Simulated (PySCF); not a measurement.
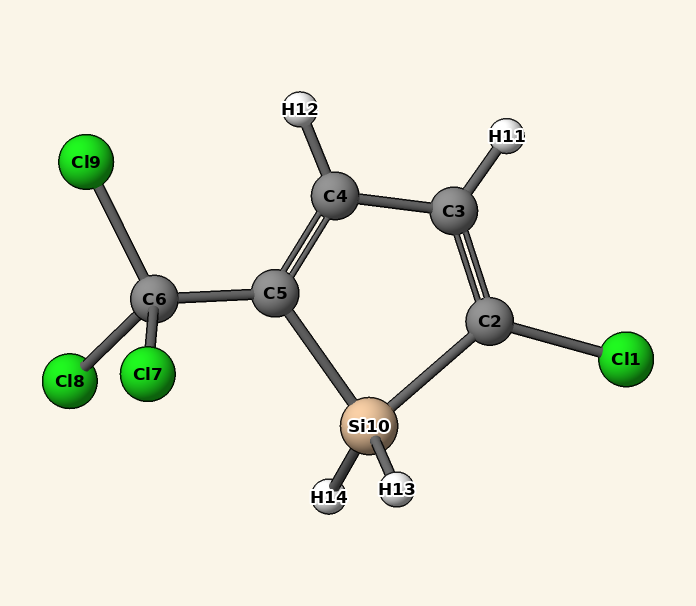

The questions are on isotropic NMR shieldings of the H atoms. The geometry was computed by an optimisation with GFN2-xTB. No frequency run is at hand to confirm it as a minimum. Level of theory: GIAO PBE0/pcSseg-1 NMR shielding, non-relativistic, gas phase (PySCF 2.14.0).

List the isotropic NMR shieldings of the H atoms.

```tsv
atom	σ (ppm)
H11	24.91
H12	24.56
H13	26.80
H14	26.80
```

The geometry is semi-empirical. Around Si such bond lengths and angles can be off by a tenth of an ångström or more and by several degrees, and values that hang on the shape move with them.

Run time: the PBE0/pcSseg-1 NMR shielding run behind this (14 atoms in its input) took 56 s on one thread of Arm Neoverse V2, with a peak memory of 1 GiB. The host was shared with other jobs, which can slow a run.
